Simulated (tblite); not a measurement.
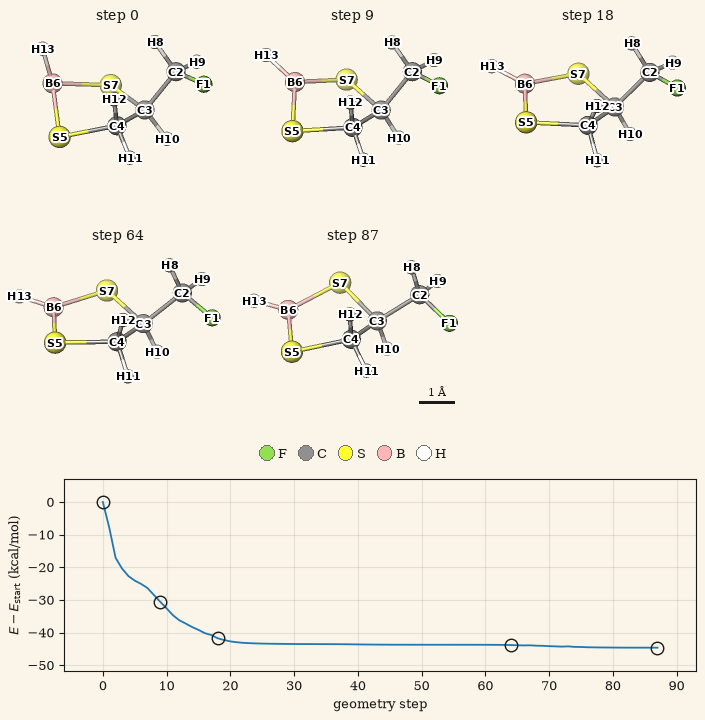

Frames of a relaxation of C$_{3}$H$_{6}$BFS$_{2}$, marked on the history of the run. The picture is a ball-and-stick view, seen at a tilt.

Method: GFN2-xTB geometry optimisation, gas phase in tblite. 

Q: What happens along the run?

A: The largest move after the best rigid fit is that of H13, 1.59 Å. Largest moves by element: H 1.59 Å, S 0.80 Å, F 0.73 Å, C 0.30 Å, B 0.19 Å. Among the contacts that change: S5–B6 1.910 → 1.771 Å, B6–S7 1.902 → 1.777 Å, C3–S7 1.792 → 1.850 Å, B6–H13 1.212 → 1.161 Å. Among the angles between lasting bonds that change: S5–B6–S7 97.0° → 116.0°, S7–C3–H10 114.0° → 106.0°, S5–B6–H13 116.5° → 122.3°. Among other motions, torsion angles change about C3–S7 by about 40°. After 87 geometry steps the energy has fallen by 44.6 kcal/mol. From step 0 to 9: H13 moves most (0.61 Å), energy −30.5 kcal/mol. From step 9 to 18: H13 moves most (0.58 Å), energy −11.2 kcal/mol. From step 18 to 64: F1 moves most (0.40 Å), energy −2.08 kcal/mol. From step 64 to 87: S atoms move most (0.32 Å), energy −0.81 kcal/mol.

The GFN2-xTB geometry optimisation behind this (13 atoms in its input) took 0.92 s (wall time) on one thread of Arm Neoverse N1, with a peak memory of 0.18 GiB. The host was shared with other jobs.
